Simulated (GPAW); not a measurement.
**STM contrast on 2H-WSeTe monolayer**

What would a tunnelling microscope show on 2H-WSeTe monolayer?

Calculated with GPAW 26.7.0; GPAW, PAW setups; layer in a repeated cell with vacuum, relaxation of atoms and in-plane cell, in the first sound run; inputs show where later runs differ.

### Step 1. The starting structure

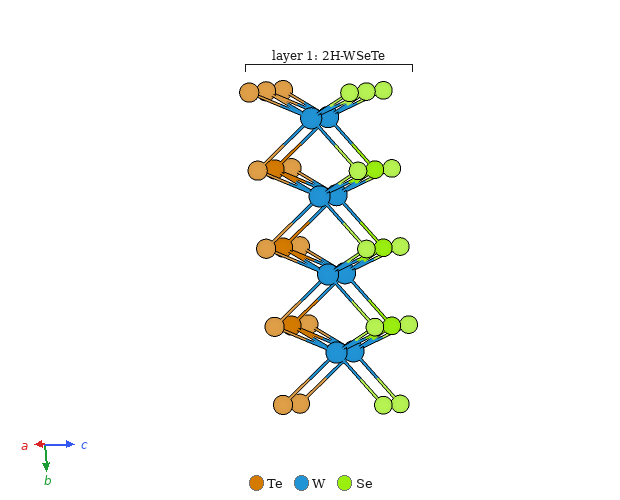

The starting structure, seen from the side, with the c axis across the page (tellurium orange, tungsten blue, selenium green). 1×3×1 cells are drawn. Some periodic images of atoms are drawn too.

The cell holds 3 atoms: 1 Te, 1 W and 1 Se. Cell: a = 3.435 Å, b = 3.435 Å, c = 21.858 Å, α = 90.0°, β = 90.0°, γ = 120.0°. Vacuum lies along c.

Coordinates:

```cif
data_structure
_symmetry_space_group_name_H-M 'P 1'
_symmetry_Int_Tables_number 1
_cell_length_a 3.4350
_cell_length_b 3.4350
_cell_length_c 21.8575
_cell_angle_alpha 90.000
_cell_angle_beta 90.000
_cell_angle_gamma 120.000
_cell_volume 223.35
loop_
_atom_site_label
_atom_site_type_symbol
_atom_site_fract_x
_atom_site_fract_y
_atom_site_fract_z
_atom_site_occupancy
Te1 Te 0.33333 0.66667 0.41176 1
W2 W 0.00000 0.00000 0.50591 1
Se3 Se 0.33333 0.66667 0.58824 1
```

### Step 2. Relaxation

Forces are removed first; all later runs use this geometry.

Contents of run.py:

```python
import json
import numpy as np
from ase import Atoms
from ase.filters import FrechetCellFilter
from ase.optimize import BFGS
from gpaw import GPAW, PW

slab = Atoms(
    ['Te', 'W', 'Se'],
    positions=[
        [-0.00000, 1.98320, 9.00000],
        [0.00000, 0.00000, 11.05793],
        [-0.00000, 1.98320, 12.85755]],
    cell=[[3.435, 0.0, 0.0], [-1.7175, 2.9748, 0.0], [0.0, 0.0, 21.8575]],
    pbc=[True, True, True])

slab.calc = GPAW(mode=PW(600), xc='PBE', kpts={'size': (9, 9, 1), 'gamma': True},
                 occupations={'name': 'fermi-dirac', 'width': 0.05}, nbands='160%',
                 convergence={'density': 1e-05}, maxiter=200,
                 symmetry={'tolerance': 1e-3}, txt='slab.txt')
result = {}
# The in-plane cell is free; stress needs a cell that repeats along all three vectors
path = []
opt = BFGS(FrechetCellFilter(slab, mask=[1, 1, 0, 0, 0, 1]), maxstep=0.2)
opt.attach(lambda: path.append((slab.get_potential_energy(), slab.positions.tolist(), slab.get_forces().tolist())))
result['relaxed'] = bool(opt.run(fmax=0.02, steps=45))
result['path'] = path
result['cell'] = slab.cell.tolist()
print('in-plane lattice', slab.cell.cellpar().round(4)[[0, 1, 5]])
energy = slab.get_potential_energy()
fermi = slab.calc.get_fermi_level()
v = slab.calc.get_electrostatic_potential().mean((0, 1)) - fermi
n = slab.calc.get_pseudo_density().mean((0, 1))
L = slab.cell[2, 2]
z = np.arange(len(v)) * L / len(v)
low, high = slab.positions[:, 2].min(), slab.positions[:, 2].max()
below, above = np.interp([low - 6.8, high + 6.8], z, v)
slopes = [np.interp(x, z, np.gradient(v, z)) for x in (low - 6.8, high + 6.8)]
eps = np.array([[slab.calc.get_eigenvalues(k, s) for k in range(len(slab.calc.get_ibz_k_points()))]
                for s in range(slab.calc.get_number_of_spins())]) - fermi
top, bottom = eps[eps < 0].max(), eps[eps > 0].min()
dipole = slab.get_dipole_moment()[2]
print(f'energy {energy:.4f} eV, Fermi level {fermi:.4f} eV, dipole {dipole:.5f} e A')
print(f'potential 6.8 A off the faces, from the Fermi level: lower {below:.4f} eV, upper {above:.4f} eV')
print(f'slope of the potential there: lower {slopes[0]:.5f}, upper {slopes[1]:.5f} eV/A')
print(f'nearest levels on the mesh: {top:.4f} and {bottom:.4f} eV')
print('magnetic moment', round(slab.get_magnetic_moment(), 3))
result.update(energy=energy, fermi=fermi, dipole=dipole, below=below, above=above, slopes=slopes, edges=[top, bottom],
              z=z.tolist(), v=v.tolist(), n=n.tolist(), positions=slab.positions.tolist(),
              forces=slab.get_forces(apply_constraint=False).tolist(), moments=slab.get_magnetic_moments().tolist())
json.dump(result, open('result.json', 'w'))
```

Command:

```
> OMP_NUM_THREADS=1 OPENBLAS_NUM_THREADS=1 python run.py
```

The log of the run:

```text
Step          Energy          fmax
BFGS:    0      -18.724262        2.247561
BFGS:    1      -18.872736        1.840179
BFGS:    2      -19.103582        0.788840
BFGS:    3      -19.131217        0.311748
BFGS:    4      -19.136688        0.303065
BFGS:    5      -19.153296        0.238390
BFGS:    6      -19.155301        0.168438
BFGS:    7      -19.156165        0.028074
BFGS:    8      -19.156182        0.003978
in-plane lattice [  3.4326   3.4326 120.    ]
energy -19.1562 eV, Fermi level -0.2130 eV, dipole -0.05271 e A
potential 6.8 A off the faces, from the Fermi level: lower 4.1555 eV, upper 4.3584 eV
slope of the potential there: lower -0.04255, upper -0.04265 eV/A
nearest levels on the mesh: -0.6778 and 0.6804 eV
magnetic moment 0.0
```

Run time: 3.2 min. Hardware: 1 thread of AMD EPYC 7B13 (Zen 3), shared host; peak memory 0.4 GiB.

This step gave:

| Item | Value |
| --- | --- |
| dipole along the normal | -0.05271 e·Å |
| levels nearest the Fermi level on the mesh | -0.6778, 0.6804 eV from the Fermi level |

Electrostatic potential energy of an electron (without an applied field's), less the Fermi level, planar mean against z:

```
z (Å)  electrostatic potential energy of an electron (without an applied field's), less the Fermi level, planar mean (eV)
    0                                                                                                                4.26
    1                                                                                                                4.21
    2                                                                                                                4.17
    3                                                                                                                4.13
    4                                                                                                                4.09
    5                                                                                                                4.04
    6                                                                                                                3.99
    7                                                                                                                3.81
    8                                                                                                                1.40
    9                                                                                                               -20.6
   10                                                                                                               -5.66
   11                                                                                                               -20.1
   12                                                                                                               -6.24
   13                                                                                                               -11.5
   14                                                                                                                3.61
   15                                                                                                                4.50
   16                                                                                                                4.50
   17                                                                                                                4.46
   18                                                                                                                4.42
   19                                                                                                                4.38
   20                                                                                                                4.34
   21                                                                                                                4.29
```

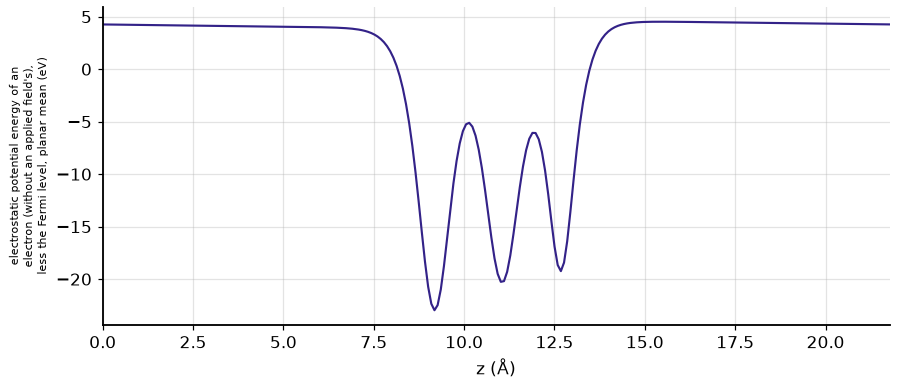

Electrostatic potential energy of an electron (without an applied field's), less the Fermi level, planar mean, plotted against z.

The pseudo valence density, planar mean oscillates, so the rows of the table below give means over windows of 2 Å about each position, cut where the curve ends. Its maxima inside the range that stand out by 2 % of the span (Å: e/Å³): 8.7: 0.309, 11.0: 1.30, 13.1: 0.355. Its minima: 9.1: 0.124, 12.8: 0.219.

Table of pseudo valence density, planar mean by z; means over each step:

```
z (Å)  pseudo valence density, planar mean (e/Å³)
    4                                      4.4e-6
    6                                     0.00118
    8                                       0.133
   10                                       0.470
   12                                       0.562
   14                                       0.108
   16                                      4.3e-4
   18                                      1.7e-6
```

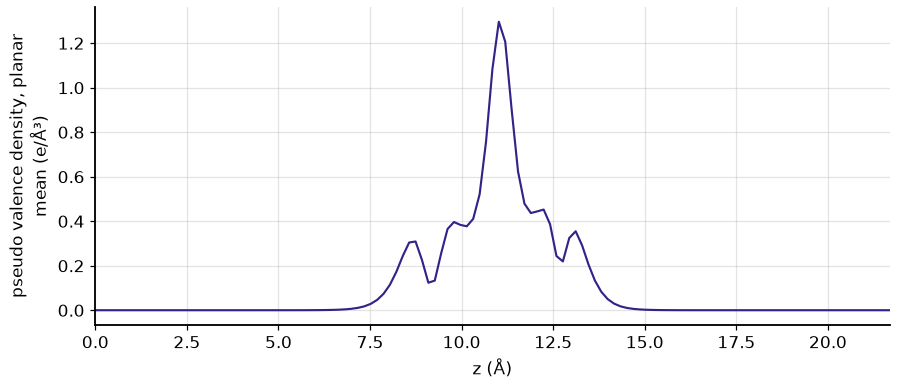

Pseudo valence density, planar mean against z.

The relaxation lowered the energy of the cell by 0.432 eV (energies extrapolated to zero smearing; the optimiser's log prints free energies). The largest force left on a free atom is 0.0040 eV/Å.

### Step 3. The slab's potential

With the geometry fixed, the planar mean of the potential gives the vacuum level on each side.

This step: GPAW, PAW setups; slab in vacuum (GPAW 26.7.0).

The cell differs from the one that the last finished run ended in (c 21.858 → 21.495 Å).

Contents of run.py:

```python
import json
import numpy as np
from ase import Atoms
from ase.dft.stm import STM
from gpaw import GPAW, PW

slab = Atoms(
    ['Te', 'W', 'Se'],
    positions=[
        [-0.00000, 1.98181, 9.00000],
        [-0.00000, 0.00000, 10.86944],
        [-0.00000, 1.98181, 12.49548]],
    cell=[[3.43259, -0.0, 0.0], [-1.7163, 2.97272, 0.0], [0.0, 0.0, 21.4955]],
    pbc=[True, True, False])

slab.calc = GPAW(mode=PW(400), xc='PBE', kpts={'size': (9, 9, 1), 'gamma': True},
                 occupations={'name': 'fermi-dirac', 'width': 0.05}, nbands='160%',
                 convergence={'density': 1e-05}, maxiter=200,
                 poissonsolver={'dipolelayer': 'xy'},
                 symmetry={'tolerance': 1e-3}, txt='slab.txt')
result = {}
energy = slab.get_potential_energy()
fermi = slab.calc.get_fermi_level()
v = slab.calc.get_electrostatic_potential().mean((0, 1)) - fermi
n = slab.calc.get_pseudo_density().mean((0, 1))
L = slab.cell[2, 2]
z = np.arange(len(v)) * L / len(v)
low, high = slab.positions[:, 2].min(), slab.positions[:, 2].max()
below, above = np.interp([low - 6.8, high + 6.8], z, v)
slopes = [np.interp(x, z, np.gradient(v, z)) for x in (low - 6.8, high + 6.8)]
eps = np.array([[slab.calc.get_eigenvalues(k, s) for k in range(len(slab.calc.get_ibz_k_points()))]
                for s in range(slab.calc.get_number_of_spins())]) - fermi
top, bottom = eps[eps < 0].max(), eps[eps > 0].min()
dipole = slab.get_dipole_moment()[2]
print(f'energy {energy:.4f} eV, Fermi level {fermi:.4f} eV, dipole {dipole:.5f} e A')
print(f'potential 6.8 A off the faces, from the Fermi level: lower {below:.4f} eV, upper {above:.4f} eV')
print(f'slope of the potential there: lower {slopes[0]:.5f}, upper {slopes[1]:.5f} eV/A')
print(f'nearest levels on the mesh: {top:.4f} and {bottom:.4f} eV')
print('magnetic moment', round(slab.get_magnetic_moment(), 3))
result.update(energy=energy, fermi=fermi, dipole=dipole, below=below, above=above, slopes=slopes, edges=[top, bottom],
              z=z.tolist(), v=v.tolist(), n=n.tolist(), positions=slab.positions.tolist(),
              forces=slab.get_forces(apply_constraint=False).tolist(), moments=slab.get_magnetic_moments().tolist())

# Images need the states of the whole zone, up to time reversal
slab.calc = slab.calc.fixed_density(symmetry={'point_group': False}, txt='states.txt', nbands='280%',
                                    convergence={'bands': 'CBM+2.3'})
stm = STM(slab)
result['stm'] = []
for bias in [-1.5, 2.0]:
    height = high + 3.0
    current = stm.get_averaged_current(bias, height)
    x, y, h = stm.scan(bias, current)
    i, f = divmod(height / L * stm.ldos.shape[2], 1)
    I = abs((1 - f) * stm.ldos[:, :, int(i)] + f * stm.ldos[:, :, int(i) + 1])
    print(f'bias {bias} V: mean current at 3.0 A {current:.4e}, corrugation {np.ptp(h):.4f} A')
    result['stm'].append(dict(bias=bias, current=current, h=(h - high).tolist(), I=I.tolist()))
json.dump(result, open('result.json', 'w'))
```

The log of the run:

```text
energy -19.1222 eV, Fermi level -0.1490 eV, dipole -0.03858 e A
potential 6.8 A off the faces, from the Fermi level: lower 3.9228 eV, upper 4.6029 eV
slope of the potential there: lower 0.00004, upper -0.00004 eV/A
nearest levels on the mesh: -0.6781 and 0.6807 eV
magnetic moment 0.0
bias -1.5 V: mean current at 3.0 A 6.1201e-05, corrugation 0.3815 A
bias 2.0 V: mean current at 3.0 A 3.4212e-04, corrugation 0.0795 A
```

The job ended after 49 s (1 thread; peak memory 0.36 GiB).

Numbers from this step:

```
dipole along the normal                    : -0.03858 e·Å
levels nearest the Fermi level on the mesh : -0.6781, 0.6807 eV from the Fermi level
upper work function                        : 4.603 eV
lower work function                        : 3.923 eV
corrugation -1.5                           : 0.3815 Å
corrugation 2                              : 0.07946 Å
upper ionisation energy                    : 5.281 eV
```

Electrostatic potential energy of an electron (without an applied field's), less the Fermi level, planar mean against z:

```
z (Å)  electrostatic potential energy of an electron (without an applied field's), less the Fermi level, planar mean (eV)
    0                                                                                                                4.26
    2                                                                                                                3.92
    4                                                                                                                3.92
    6                                                                                                                3.91
    8                                                                                                              -0.283
   10                                                                                                               -5.24
   12                                                                                                               -8.54
   14                                                                                                                4.04
   16                                                                                                                4.60
   18                                                                                                                4.60
   20                                                                                                                4.60
```

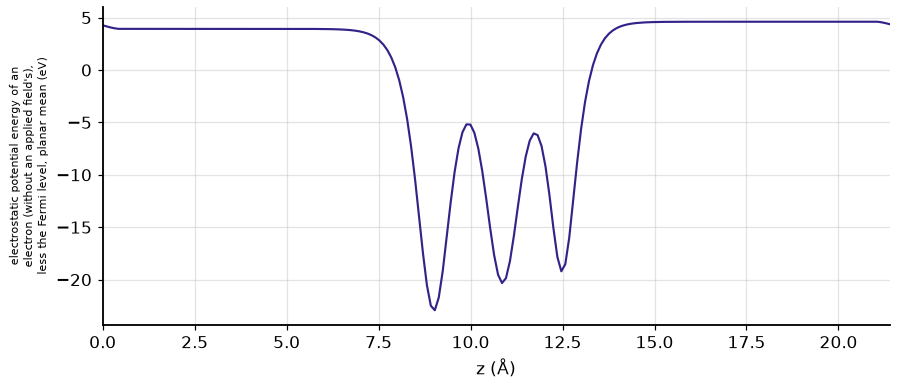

Electrostatic potential energy of an electron (without an applied field's), less the Fermi level, planar mean against z.

The pseudo valence density, planar mean oscillates, so the rows of the table below give means over windows of 2 Å about each position, cut where the curve ends. Its maxima inside the range that stand out by 2 % of the span (Å: e/Å³): 8.4: 0.304, 11.0: 1.26, 12.9: 0.358. Its minima: 9.0: 0.114, 12.5: 0.212.

Table of pseudo valence density, planar mean by z; means over each step:

```csv
z (Å),"pseudo valence density, planar mean (e/Å³)"
4,8.0e-6
6,0.00212
8,0.146
10,0.568
12,0.481
14,0.0775
16,2.5e-4
18,0
```

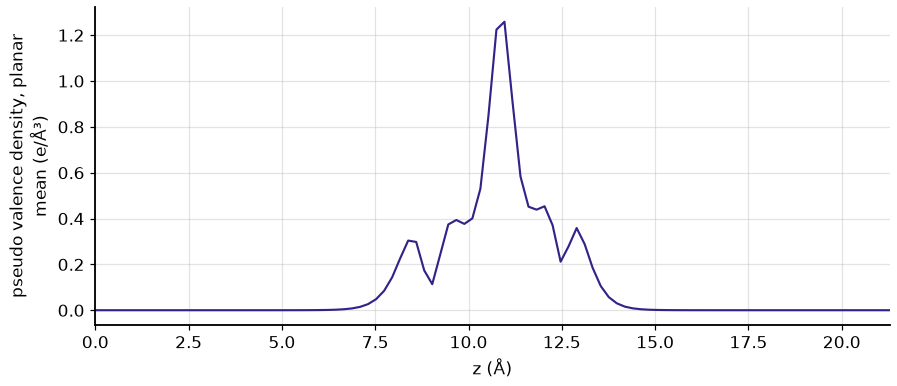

Pseudo valence density, planar mean against z.

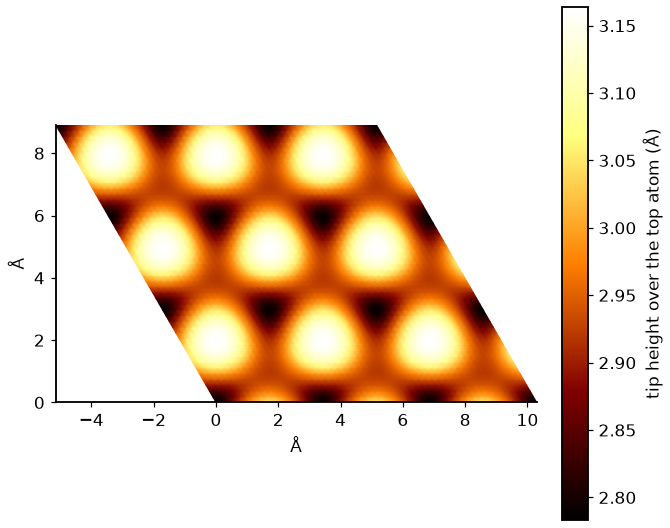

Tip height over the top atom over a1 and a2. Sample bias -1.5 V, constant current at the mean current 3.0 Å over the top atom. The cell is repeated, with its origin at the lower left corner.

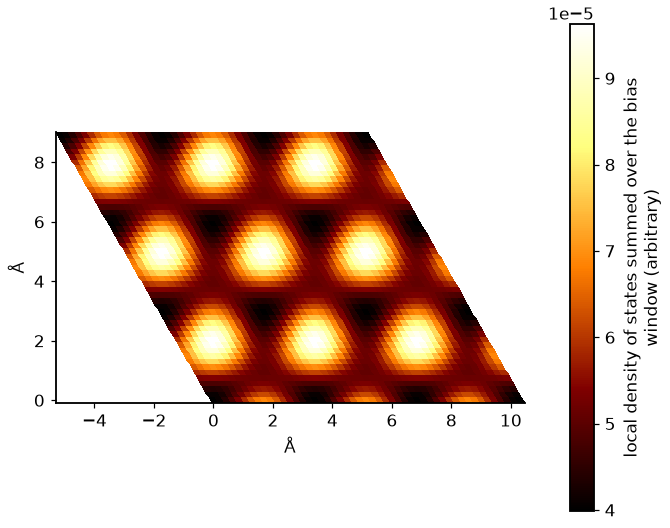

Local density of states summed over the bias window over a1 and a2. Sample bias -1.5 V, constant height 3.0 Å over the top atom. The cell is repeated, with its origin at the lower left corner.

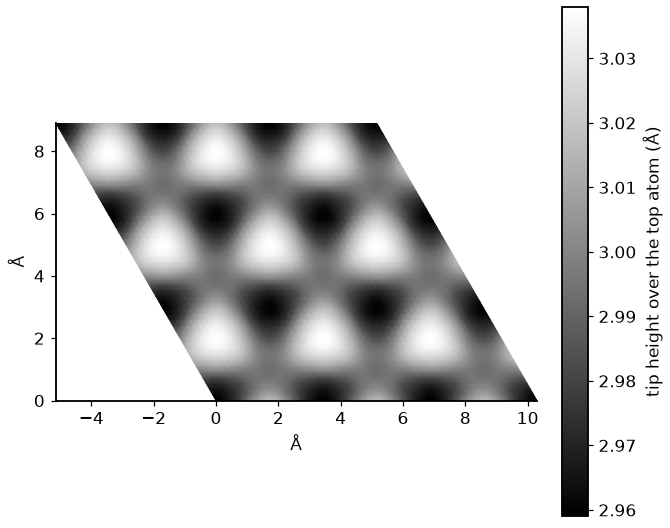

Tip height over the top atom over a1 and a2. Sample bias 2 V, constant current at the mean current 3.0 Å over the top atom. The cell is repeated, with its origin at the lower left corner.

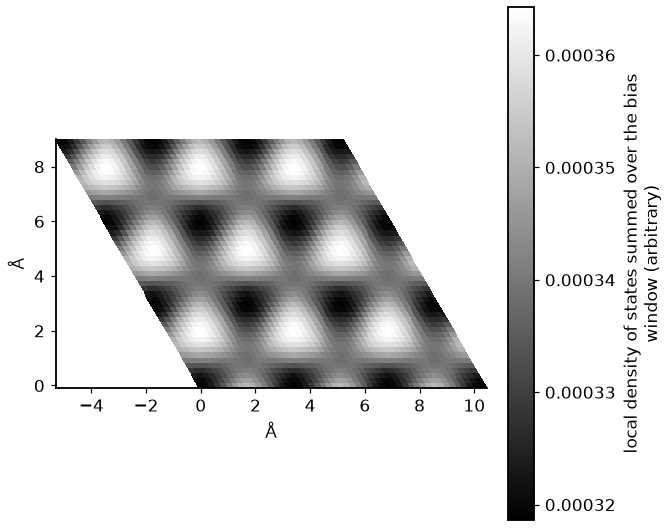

Local density of states summed over the bias window over a1 and a2. Sample bias 2 V, constant height 3.0 Å over the top atom. The cell is repeated, with its origin at the lower left corner.

The layer is gapped, so the Fermi level lies somewhere inside the gap, set by smearing and numerics, and these work functions are no property of the material; the band edges below the vacuum level are. The potential is flat to 4.5e-5 eV/Å where it is read, so the vacuum is wide enough.

### Step 4. A changed run

One more run, with changed settings.

Changes to run.py since step 3:

```diff
@@ -3,3 +3,2 @@
 from ase import Atoms
-from ase.dft.stm import STM
 from gpaw import GPAW, PW
@@ -16,4 +15,4 @@
 slab.calc = GPAW(mode=PW(400), xc='PBE', kpts={'size': (9, 9, 1), 'gamma': True},
-                 occupations={'name': 'fermi-dirac', 'width': 0.05}, nbands='160%',
-                 convergence={'density': 1e-05}, maxiter=200,
+                 occupations={'name': 'fermi-dirac', 'width': 1.0}, nbands='160%',
+                 convergence={'density': 1e-05}, maxiter=50,
                  poissonsolver={'dipolelayer': 'xy'},
@@ -42,16 +41,2 @@
               forces=slab.get_forces(apply_constraint=False).tolist(), moments=slab.get_magnetic_moments().tolist())
-
-# Images need the states of the whole zone, up to time reversal
-slab.calc = slab.calc.fixed_density(symmetry={'point_group': False}, txt='states.txt', nbands='280%',
-                                    convergence={'bands': 'CBM+2.3'})
-stm = STM(slab)
-result['stm'] = []
-for bias in [-1.5, 2.0]:
-    height = high + 3.0
-    current = stm.get_averaged_current(bias, height)
-    x, y, h = stm.scan(bias, current)
-    i, f = divmod(height / L * stm.ldos.shape[2], 1)
-    I = abs((1 - f) * stm.ldos[:, :, int(i)] + f * stm.ldos[:, :, int(i) + 1])
-    print(f'bias {bias} V: mean current at 3.0 A {current:.4e}, corrugation {np.ptp(h):.4f} A')
-    result['stm'].append(dict(bias=bias, current=current, h=(h - high).tolist(), I=I.tolist()))
 json.dump(result, open('result.json', 'w'))
```

The log of the run:

```text
energy -18.4181 eV, Fermi level -0.5948 eV, dipole -0.01381 e A
potential 6.8 A off the faces, from the Fermi level: lower 4.9013 eV, upper 5.1493 eV
slope of the potential there: lower -0.03891, upper 0.02984 eV/A
nearest levels on the mesh: -0.5682 and 0.8061 eV
magnetic moment 0.0
```

It took 14 s on 1 thread; peak memory 0.19 GiB.

The run finished. A setting was moved off its sound value on purpose, so it serves as a test and not as the result.

The fault put into the input: a smearing of electronvolts (width = 1.0).

Side by side:

```
                     quantity   this run  sound run  difference
dipole along the normal (e·Å)  -0.013810  -0.038578      0.0248
```

The two runs differ clearly in the dipole along the normal: -0.0138 e·Å against -0.0386 e·Å.

### Step 5. Outcome

```
work function, upper and lower face (Fermi level placed in the gap by the smearing) : 4.603 and 3.923 eV
ionisation energy from the upper face (highest filled level on the mesh)            : 5.28 eV
electron affinity from the upper face (lowest empty Kohn-Sham level on the mesh)    : 3.92 eV
dipole along the normal                                                             : -0.0386 e Å
corrugation at -1.5 V                                                               : 0.382 Å
corrugation at 2 V                                                                  : 0.0795 Å
```

What this shows: The corrugation at constant current is largest at -1.5 V, where the tip height varies by 0.38 Å over the cell. Negative sample bias images filled states, positive bias empty ones. The two faces differ by 0.68 eV, the step that the slab's dipole makes (e p/(ε0 A) gives 0.68 eV), so the dipole layer is needed. The levels nearest the Fermi level on the mesh lie 1.36 eV apart, so the slab is gapped there: the smearing puts the Fermi level inside the gap, and from either face the ionisation energy is the work function plus 0.68 eV. Both are Kohn-Sham levels on the mesh, and semilocal gaps are too small, so the affinity tends to come out too large and the ionisation energy too small. The images are of Tersoff-Hamann type: an s-wave tip, no tip-sample forces, heights closer than in a microscope. With elements this heavy, spin-orbit coupling can move band edges by tenths of an eV. The relaxation of atoms and cell ran in a fully periodic cell without the dipole layer, so the atoms of this polar layer felt a small spurious field. Biases count from a Fermi level whose place in the gap is arbitrary, so only their reach past the band edges has a meaning. The layer's cell and atoms come from the relaxation; spin-orbit coupling and temperature are left out.

[Logs are printed without paths, hosts, clocks, repeated set-up lines and the standing remarks that a program may print on its own settings, such as how far it seeks lower states.]

[Hosts, paths, dates, database ids (printed as entryN), source tags and the programs' standing remarks are cut or masked in the printed files.]
